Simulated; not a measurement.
## Molecular dynamics, with input and output: SiHF4 (part 1 of 3)

- system: SiHF4, multiplicity 2
- method: UKS B3LYP-D4/cc-pVDZ

It belongs to a series of runs on one base structure; here: dynamics from the highest image of the converged band.

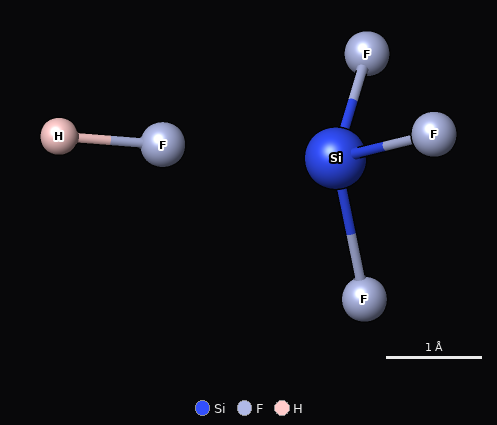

Fig. 1: The starting structure (ball-and-stick view, seen at a tilt).

Input
```yaml
crystal:
  periodic: [false, false, false]
  atoms:
    - { symbol: Si, position_ang: [-0.002657, 0.0, 0.013743] }
    - { symbol: F, position_ang: [0.005367, 0.0, 1.93161] }
    - { symbol: F, position_ang: [1.520443, 0.0, -0.577866] }
    - { symbol: F, position_ang: [-0.767103, 1.321172, -0.569368] }
    - { symbol: F, position_ang: [-0.767103, -1.321173, -0.569368] }
    - { symbol: H, position_ang: [0.012653, 0.0, 3.082749] }
magnetization:
  spin_polarized: true
  initial_magnetization: 1
basis:
  gaussian: { orbitals: cc-pVDZ }
hamiltonian:
  xc: b3lyp
  dispersion: d4
md:
  timestep: 0.5
  n_steps: 200
  ensemble: nve
  temperature: 100.0
  initial_velocities: maxwell_boltzmann
  seed: 5835
```

Run on 2 threads of Intel Xeon (Granite Rapids), 32 GiB of memory available, shared host.

Launch command:
```bash
dft run input.yaml --threads 2 --pin off --max-ram 3072MiB --backend cpu --events-out ev --progress --plain --runs-dir out
```

The program's output
```
Engine: dft, x86_64-unknown-linux-gnu
Functional definition: B3LYP
  parameter a0 = 0.2
  parameter ax = 0.72
  parameter ac = 0.81
  exchange = (1 - a0 - ax)*slater_x + ax*b88_x + a0*exact_x
  correlation = (1 - ac)*vwn_rpa_c + ac*lyp_c
805 factors; integrals over basis functions are off by at most 3.7e-4 eV
mean field evaluation 1: about -18759.0257 eV, gradient 3.9e1 eV
mean field evaluation 2: about -18751.7030 eV, gradient 6.4e1 eV
mean field evaluation 4: about -18763.8486 eV, gradient 2.0e0 eV
mean field evaluation 8: about -18763.8905 eV, gradient 2.4e-1 eV
mean field evaluation 16: about -18763.8909 eV, gradient 3.4e-5 eV
mean field -18763.89093038 eV, -689.5602730696 hartree, gradient 3.4e-5 eV, S^2 0.755840; 0 other end points of the search recorded, 0 dependent functions left out
the calculation of the forces begins
reference -18763.89114664 eV, -689.5602810167 hartree; 26, 25 occupied and 53, 54 virtual orbitals, 805 factors
md step     0: t =     0.00 fs  T =   100.0 K  F+E_penalty+E_count = -18764.04243042 eV  E_kin = 0.051704 eV  conserved = -18763.99072642 eV  (30 SCF iters)
these checks for a lower state are left out or cut short: starts, cluster_reference, orbital_swaps, neighbouring_geometries, increment
805 factors; integrals over basis functions are off by at most 3.7e-4 eV
mean field -18763.89090414 eV, -689.5602721050 hartree, gradient 1.1e-5 eV, S^2 0.755877; 0 other end points of the search recorded, 0 dependent functions left out
the calculation of the forces begins
reference -18763.89112034 eV, -689.5602800505 hartree; 26, 25 occupied and 53, 54 virtual orbitals, 805 factors
md step     1: t =     0.50 fs  T =    99.9 K  F+E_penalty+E_count = -18764.04237966 eV  E_kin = 0.051653 eV  conserved = -18763.99072643 eV  (26 SCF iters)
[... from here on the SCF iterations and repeated set-up lines of each step are left out, up to the last step ...]
md step     2: t =     1.00 fs  T =    99.5 K  F+E_penalty+E_count = -18764.04215312 eV  E_kin = 0.051427 eV  conserved = -18763.99072588 eV  (25 SCF iters)
md step     3: t =     1.50 fs  T =    98.7 K  F+E_penalty+E_count = -18764.04175978 eV  E_kin = 0.051035 eV  conserved = -18763.99072478 eV  (24 SCF iters)
md step     4: t =     2.00 fs  T =    97.7 K  F+E_penalty+E_count = -18764.04121739 eV  E_kin = 0.050494 eV  conserved = -18763.99072314 eV  (25 SCF iters)
md step     5: t =     2.50 fs  T =    96.4 K  F+E_penalty+E_count = -18764.04055255 eV  E_kin = 0.049832 eV  conserved = -18763.99072092 eV  (25 SCF iters)
md step     6: t =     3.00 fs  T =    94.9 K  F+E_penalty+E_count = -18764.03980093 eV  E_kin = 0.049083 eV  conserved = -18763.99071812 eV  (25 SCF iters)
md step     7: t =     3.50 fs  T =    93.4 K  F+E_penalty+E_count = -18764.03900755 eV  E_kin = 0.048293 eV  conserved = -18763.99071463 eV  (26 SCF iters)
md step     8: t =     4.00 fs  T =    91.9 K  F+E_penalty+E_count = -18764.03822775 eV  E_kin = 0.047517 eV  conserved = -18763.99071055 eV  (26 SCF iters)
md step     9: t =     4.50 fs  T =    90.6 K  F+E_penalty+E_count = -18764.03752757 eV  E_kin = 0.046822 eV  conserved = -18763.99070569 eV  (27 SCF iters)
md step    10: t =     5.00 fs  T =    89.5 K  F+E_penalty+E_count = -18764.03698523 eV  E_kin = 0.046285 eV  conserved = -18763.99069992 eV  (27 SCF iters)
md step    11: t =     5.50 fs  T =    89.0 K  F+E_penalty+E_count = -18764.03669261 eV  E_kin = 0.045999 eV  conserved = -18763.99069332 eV  (25 SCF iters)
md step    12: t =     6.00 fs  T =    89.1 K  F+E_penalty+E_count = -18764.03675619 eV  E_kin = 0.046070 eV  conserved = -18763.99068574 eV  (26 SCF iters)
md step    13: t =     6.50 fs  T =    90.2 K  F+E_penalty+E_count = -18764.03729835 eV  E_kin = 0.046621 eV  conserved = -18763.99067721 eV  (27 SCF iters)
md step    14: t =     7.00 fs  T =    92.4 K  F+E_penalty+E_count = -18764.03845753 eV  E_kin = 0.047790 eV  conserved = -18763.99066789 eV  (27 SCF iters)
md step    15: t =     7.50 fs  T =    96.2 K  F+E_penalty+E_count = -18764.04038624 eV  E_kin = 0.049728 eV  conserved = -18763.99065818 eV  (27 SCF iters)
md step    16: t =     8.00 fs  T =   101.7 K  F+E_penalty+E_count = -18764.04324557 eV  E_kin = 0.052597 eV  conserved = -18763.99064895 eV  (26 SCF iters)
md step    17: t =     8.50 fs  T =   109.4 K  F+E_penalty+E_count = -18764.04719315 eV  E_kin = 0.056551 eV  conserved = -18763.99064180 eV  (26 SCF iters)
md step    18: t =     9.00 fs  T =   119.4 K  F+E_penalty+E_count = -18764.05236100 eV  E_kin = 0.061722 eV  conserved = -18763.99063932 eV  (31 SCF iters)
md step    19: t =     9.50 fs  T =   131.9 K  F+E_penalty+E_count = -18764.05881859 eV  E_kin = 0.068173 eV  conserved = -18763.99064568 eV  (30 SCF iters)
md step    20: t =    10.00 fs  T =   146.7 K  F+E_penalty+E_count = -18764.06651587 eV  E_kin = 0.075849 eV  conserved = -18763.99066665 eV  (32 SCF iters)
md step    21: t =    10.50 fs  T =   163.4 K  F+E_penalty+E_count = -18764.07520492 eV  E_kin = 0.084496 eV  conserved = -18763.99070883 eV  (32 SCF iters)
md step    22: t =    11.00 fs  T =   181.0 K  F+E_penalty+E_count = -18764.08435003 eV  E_kin = 0.093571 eV  conserved = -18763.99077856 eV  (29 SCF iters)
md step    23: t =    11.50 fs  T =   197.6 K  F+E_penalty+E_count = -18764.09305481 eV  E_kin = 0.102178 eV  conserved = -18763.99087642 eV  (32 SCF iters)
md step    24: t =    12.00 fs  T =   211.0 K  F+E_penalty+E_count = -18764.10007674 eV  E_kin = 0.109086 eV  conserved = -18763.99099031 eV  (32 SCF iters)
md step    25: t =    12.50 fs  T =   218.4 K  F+E_penalty+E_count = -18764.10403421 eV  E_kin = 0.112946 eV  conserved = -18763.99108792 eV  (31 SCF iters)
md step    26: t =    13.00 fs  T =   218.1 K  F+E_penalty+E_count = -18764.10390617 eV  E_kin = 0.112790 eV  conserved = -18763.99111617 eV  (32 SCF iters)
md step    27: t =    13.50 fs  T =   210.4 K  F+E_penalty+E_count = -18764.09980105 eV  E_kin = 0.108779 eV  conserved = -18763.99102197 eV  (32 SCF iters)
md step    28: t =    14.00 fs  T =   199.0 K  F+E_penalty+E_count = -18764.09367013 eV  E_kin = 0.102874 eV  conserved = -18763.99079658 eV  (32 SCF iters)
md step    29: t =    14.50 fs  T =   191.1 K  F+E_penalty+E_count = -18764.08932065 eV  E_kin = 0.098803 eV  conserved = -18763.99051769 eV  (33 SCF iters)
md step    30: t =    15.00 fs  T =   195.0 K  F+E_penalty+E_count = -18764.09117202 eV  E_kin = 0.100838 eV  conserved = -18763.99033363 eV  (27 SCF iters)
md step    31: t =    15.50 fs  T =   216.0 K  F+E_penalty+E_count = -18764.10205125 eV  E_kin = 0.111684 eV  conserved = -18763.99036758 eV  (26 SCF iters)
md step    32: t =    16.00 fs  T =   253.0 K  F+E_penalty+E_count = -18764.12141759 eV  E_kin = 0.130802 eV  conserved = -18763.99061575 eV  (26 SCF iters)
md step    33: t =    16.50 fs  T =   298.8 K  F+E_penalty+E_count = -18764.14543945 eV  E_kin = 0.154492 eV  conserved = -18763.99094751 eV  (32 SCF iters)
md step    34: t =    17.00 fs  T =   343.7 K  F+E_penalty+E_count = -18764.16891946 eV  E_kin = 0.177712 eV  conserved = -18763.99120745 eV  (33 SCF iters)
md step    35: t =    17.50 fs  T =   379.7 K  F+E_penalty+E_count = -18764.18763189 eV  E_kin = 0.196320 eV  conserved = -18763.99131222 eV  (33 SCF iters)
md step    36: t =    18.00 fs  T =   403.0 K  F+E_penalty+E_count = -18764.19965866 eV  E_kin = 0.208391 eV  conserved = -18763.99126774 eV  (33 SCF iters)
md step    37: t =    18.50 fs  T =   414.4 K  F+E_penalty+E_count = -18764.20540466 eV  E_kin = 0.214276 eV  conserved = -18763.99112821 eV  (33 SCF iters)
md step    38: t =    19.00 fs  T =   417.5 K  F+E_penalty+E_count = -18764.20683961 eV  E_kin = 0.215888 eV  conserved = -18763.99095151 eV  (33 SCF iters)
md step    39: t =    19.50 fs  T =   417.5 K  F+E_penalty+E_count = -18764.20662433 eV  E_kin = 0.215847 eV  conserved = -18763.99077717 eV  (33 SCF iters)
md step    40: t =    20.00 fs  T =   419.4 K  F+E_penalty+E_count = -18764.20746775 eV  E_kin = 0.216841 eV  conserved = -18763.99062649 eV  (26 SCF iters)
md step    41: t =    20.50 fs  T =   427.9 K  F+E_penalty+E_count = -18764.21174912 eV  E_kin = 0.221238 eV  conserved = -18763.99051160 eV  (30 SCF iters)
md step    42: t =    21.00 fs  T =   446.5 K  F+E_penalty+E_count = -18764.22129130 eV  E_kin = 0.230847 eV  conserved = -18763.99044443 eV  (27 SCF iters)
md step    43: t =    21.50 fs  T =   477.2 K  F+E_penalty+E_count = -18764.23715080 eV  E_kin = 0.246707 eV  conserved = -18763.99044370 eV  (28 SCF iters)
md step    44: t =    22.00 fs  T =   519.9 K  F+E_penalty+E_count = -18764.25932814 eV  E_kin = 0.268792 eV  conserved = -18763.99053645 eV  (33 SCF iters)
md step    45: t =    22.50 fs  T =   571.8 K  F+E_penalty+E_count = -18764.28638755 eV  E_kin = 0.295638 eV  conserved = -18763.99074949 eV  (32 SCF iters)
md step    46: t =    23.00 fs  T =   626.7 K  F+E_penalty+E_count = -18764.31512505 eV  E_kin = 0.324039 eV  conserved = -18763.99108582 eV  (32 SCF iters, 3 dispersion substeps)
md step    47: t =    23.50 fs  T =   675.3 K  F+E_penalty+E_count = -18764.34064905 eV  E_kin = 0.349164 eV  conserved = -18763.99148477 eV  (32 SCF iters, 3 dispersion substeps)
md step    48: t =    24.00 fs  T =   707.2 K  F+E_penalty+E_count = -18764.35744912 eV  E_kin = 0.365663 eV  conserved = -18763.99178616 eV  (31 SCF iters, 3 dispersion substeps)
md step    49: t =    24.50 fs  T =   715.9 K  F+E_penalty+E_count = -18764.36188922 eV  E_kin = 0.370131 eV  conserved = -18763.99175844 eV  (31 SCF iters, 3 dispersion substeps)
md step    50: t =    25.00 fs  T =   704.5 K  F+E_penalty+E_count = -18764.35553989 eV  E_kin = 0.364279 eV  conserved = -18763.99126126 eV  (32 SCF iters, 3 dispersion substeps)
md step    51: t =    25.50 fs  T =   689.3 K  F+E_penalty+E_count = -18764.34686726 eV  E_kin = 0.356383 eV  conserved = -18763.99048462 eV  (33 SCF iters, 3 dispersion substeps)
md step    52: t =    26.00 fs  T =   692.5 K  F+E_penalty+E_count = -18764.34800485 eV  E_kin = 0.358040 eV  conserved = -18763.98996464 eV  (27 SCF iters, 3 dispersion substeps)
md step    53: t =    26.50 fs  T =   728.5 K  F+E_penalty+E_count = -18764.36680507 eV  E_kin = 0.376660 eV  conserved = -18763.99014523 eV  (26 SCF iters, 3 dispersion substeps)
md step    54: t =    27.00 fs  T =   792.2 K  F+E_penalty+E_count = -18764.40051365 eV  E_kin = 0.409613 eV  conserved = -18763.99090092 eV  (32 SCF iters, 3 dispersion substeps)
md step    55: t =    27.50 fs  T =   862.5 K  F+E_penalty+E_count = -18764.43759563 eV  E_kin = 0.445925 eV  conserved = -18763.99167018 eV  (33 SCF iters, 3 dispersion substeps)
md step    56: t =    28.00 fs  T =   916.6 K  F+E_penalty+E_count = -18764.46590365 eV  E_kin = 0.473896 eV  conserved = -18763.99200724 eV  (33 SCF iters, 3 dispersion substeps)
md step    57: t =    28.50 fs  T =   943.2 K  F+E_penalty+E_count = -18764.47950912 eV  E_kin = 0.487651 eV  conserved = -18763.99185844 eV  (34 SCF iters, 3 dispersion substeps)
md step    58: t =    29.00 fs  T =   944.8 K  F+E_penalty+E_count = -18764.47994598 eV  E_kin = 0.488523 eV  conserved = -18763.99142328 eV  (33 SCF iters, 3 dispersion substeps)
md step    59: t =    29.50 fs  T =   933.3 K  F+E_penalty+E_count = -18764.47347829 eV  E_kin = 0.482550 eV  conserved = -18763.99092818 eV  (33 SCF iters, 3 dispersion substeps)
md step    60: t =    30.00 fs  T =   922.8 K  F+E_penalty+E_count = -18764.46764294 eV  E_kin = 0.477120 eV  conserved = -18763.99052248 eV  (33 SCF iters, 3 dispersion substeps)
md step    61: t =    30.50 fs  T =   925.5 K  F+E_penalty+E_count = -18764.46878496 eV  E_kin = 0.478503 eV  conserved = -18763.99028199 eV  (30 SCF iters, 3 dispersion substeps)
md step    62: t =    31.00 fs  T =   948.6 K  F+E_penalty+E_count = -18764.48070511 eV  E_kin = 0.490460 eV  conserved = -18763.99024538 eV  (27 SCF iters, 3 dispersion substeps)
md step    63: t =    31.50 fs  T =   993.2 K  F+E_penalty+E_count = -18764.50396019 eV  E_kin = 0.513523 eV  conserved = -18763.99043724 eV  (28 SCF iters, 3 dispersion substeps)
md step    64: t =    32.00 fs  T =  1053.4 K  F+E_penalty+E_count = -18764.53550139 eV  E_kin = 0.544642 eV  conserved = -18763.99085927 eV  (33 SCF iters, 3 dispersion substeps)
md step    65: t =    32.50 fs  T =  1116.6 K  F+E_penalty+E_count = -18764.56878909 eV  E_kin = 0.577341 eV  conserved = -18763.99144834 eV  (33 SCF iters, 3 dispersion substeps)
md step    66: t =    33.00 fs  T =  1166.2 K  F+E_penalty+E_count = -18764.59500877 eV  E_kin = 0.602993 eV  conserved = -18763.99201566 eV  (32 SCF iters, 3 dispersion substeps)
md step    67: t =    33.50 fs  T =  1187.5 K  F+E_penalty+E_count = -18764.60619495 eV  E_kin = 0.613961 eV  conserved = -18763.99223401 eV  (32 SCF iters, 3 dispersion substeps)
md step    68: t =    34.00 fs  T =  1176.7 K  F+E_penalty+E_count = -18764.60019826 eV  E_kin = 0.608402 eV  conserved = -18763.99179660 eV  (32 SCF iters, 3 dispersion substeps)
md step    69: t =    34.50 fs  T =  1149.0 K  F+E_penalty+E_count = -18764.58485547 eV  E_kin = 0.594073 eV  conserved = -18763.99078283 eV  (32 SCF iters, 3 dispersion substeps)
md step    70: t =    35.00 fs  T =  1133.8 K  F+E_penalty+E_count = -18764.57611549 eV  E_kin = 0.586240 eV  conserved = -18763.98987509 eV  (32 SCF iters, 3 dispersion substeps)
md step    71: t =    35.50 fs  T =  1156.2 K  F+E_penalty+E_count = -18764.58769023 eV  E_kin = 0.597827 eV  conserved = -18763.98986362 eV  (24 SCF iters, 3 dispersion substeps)
md step    72: t =    36.00 fs  T =  1216.5 K  F+E_penalty+E_count = -18764.61972732 eV  E_kin = 0.628954 eV  conserved = -18763.99077309 eV  (31 SCF iters, 3 dispersion substeps)
md step    73: t =    36.50 fs  T =  1289.4 K  F+E_penalty+E_count = -18764.65848696 eV  E_kin = 0.666659 eV  conserved = -18763.99182820 eV  (31 SCF iters, 3 dispersion substeps)
md step    74: t =    37.00 fs  T =  1344.5 K  F+E_penalty+E_count = -18764.68748072 eV  E_kin = 0.695169 eV  conserved = -18763.99231149 eV  (31 SCF iters, 3 dispersion substeps)
md step    75: t =    37.50 fs  T =  1365.9 K  F+E_penalty+E_count = -18764.69831994 eV  E_kin = 0.706216 eV  conserved = -18763.99210430 eV  (32 SCF iters, 3 dispersion substeps)
md step    76: t =    38.00 fs  T =  1357.1 K  F+E_penalty+E_count = -18764.69316240 eV  E_kin = 0.701661 eV  conserved = -18763.99150144 eV  (33 SCF iters, 3 dispersion substeps)
md step    77: t =    38.50 fs  T =  1334.3 K  F+E_penalty+E_count = -18764.68070755 eV  E_kin = 0.689863 eV  conserved = -18763.99084463 eV  (33 SCF iters, 3 dispersion substeps)
md step    78: t =    39.00 fs  T =  1316.4 K  F+E_penalty+E_count = -18764.67097170 eV  E_kin = 0.680618 eV  conserved = -18763.99035392 eV  (33 SCF iters, 3 dispersion substeps)
md step    79: t =    39.50 fs  T =  1318.1 K  F+E_penalty+E_count = -18764.67164069 eV  E_kin = 0.681508 eV  conserved = -18763.99013300 eV  (26 SCF iters, 3 dispersion substeps)
md step    80: t =    40.00 fs  T =  1346.1 K  F+E_penalty+E_count = -18764.68621014 eV  E_kin = 0.695990 eV  conserved = -18763.99022050 eV  (26 SCF iters, 3 dispersion substeps)
md step    81: t =    40.50 fs  T =  1397.7 K  F+E_penalty+E_count = -18764.71327291 eV  E_kin = 0.722657 eV  conserved = -18763.99061578 eV  (31 SCF iters, 3 dispersion substeps)
md step    82: t =    41.00 fs  T =  1460.9 K  F+E_penalty+E_count = -18764.74660182 eV  E_kin = 0.755344 eV  conserved = -18763.99125787 eV  (33 SCF iters, 3 dispersion substeps)
md step    83: t =    41.50 fs  T =  1517.0 K  F+E_penalty+E_count = -18764.77633593 eV  E_kin = 0.784370 eV  conserved = -18763.99196616 eV  (33 SCF iters, 3 dispersion substeps)
md step    84: t =    42.00 fs  T =  1546.6 K  F+E_penalty+E_count = -18764.79207714 eV  E_kin = 0.799680 eV  conserved = -18763.99239726 eV  (31 SCF iters, 3 dispersion substeps)
md step    85: t =    42.50 fs  T =  1539.8 K  F+E_penalty+E_count = -18764.78828379 eV  E_kin = 0.796132 eV  conserved = -18763.99215150 eV  (31 SCF iters, 3 dispersion substeps)
md step    86: t =    43.00 fs  T =  1506.3 K  F+E_penalty+E_count = -18764.76998246 eV  E_kin = 0.778837 eV  conserved = -18763.99114593 eV  (31 SCF iters, 3 dispersion substeps)
md step    87: t =    43.50 fs  T =  1476.2 K  F+E_penalty+E_count = -18764.75322565 eV  E_kin = 0.763230 eV  conserved = -18763.98999552 eV  (31 SCF iters, 3 dispersion substeps)
md step    88: t =    44.00 fs  T =  1481.1 K  F+E_penalty+E_count = -18764.75546933 eV  E_kin = 0.765784 eV  conserved = -18763.98968503 eV  (26 SCF iters, 3 dispersion substeps)
md step    89: t =    44.50 fs  T =  1529.5 K  F+E_penalty+E_count = -18764.78133107 eV  E_kin = 0.790815 eV  conserved = -18763.99051599 eV  (25 SCF iters, 3 dispersion substeps)
md step    90: t =    45.00 fs  T =  1598.7 K  F+E_penalty+E_count = -18764.81834641 eV  E_kin = 0.826615 eV  conserved = -18763.99173171 eV  (31 SCF iters, 3 dispersion substeps)
md step    91: t =    45.50 fs  T =  1654.3 K  F+E_penalty+E_count = -18764.84774212 eV  E_kin = 0.855331 eV  conserved = -18763.99241153 eV  (30 SCF iters, 3 dispersion substeps)
```

The B3LYP-D4/cc-pVDZ dynamics run behind this (6 atoms in its input) needed 4.2 min of wall time on 2 threads of Intel Xeon 6975P-C (Granite Rapids). The machine was shared with other jobs. The program was a development build.
